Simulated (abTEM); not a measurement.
# Diffracted beams against thickness: BiSe along [001]

BiSe, cubic, space group Fm3̄m (No. 225); a = 6.161 Å. A parallel beam of 300 keV electrons enters along [001]; the intensities behind ever thicker crystals come from a multislice simulation (abTEM), averaged over 3 snapshots of vibrating atoms. Each diffracted beam stands for itself alone; its equivalents by symmetry are as strong.

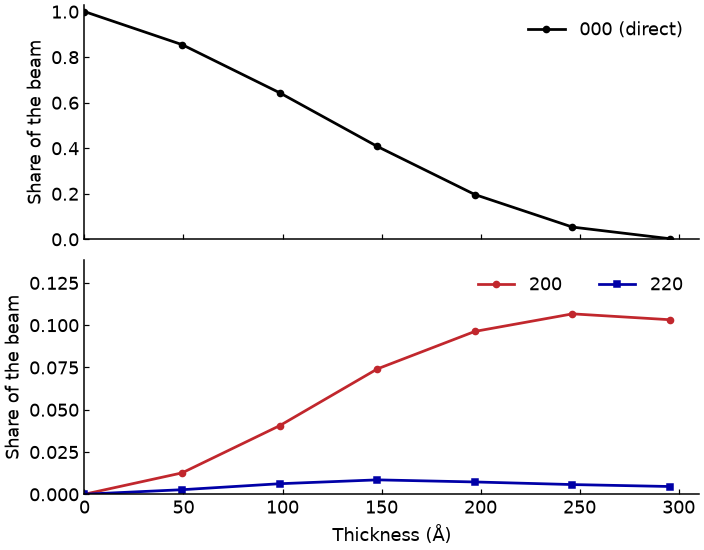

The direct beam weakens to 0 % at 296 Å without turning back within this range. The strongest diffracted beam, 200, reaches 10.7 % at 246 Å. The potential includes the change by bonding. With free atoms instead, the largest difference among the thicknesses shown is on 000 at 197 Å: 19.1 instead of 19.6 %. Whether BiSe takes this structure at room conditions isn't tested here.

Cost of the run (abTEM, diffraction pattern, BiSe): 2.4 min of wall time on 1 thread of Arm Neoverse N1, shared host.
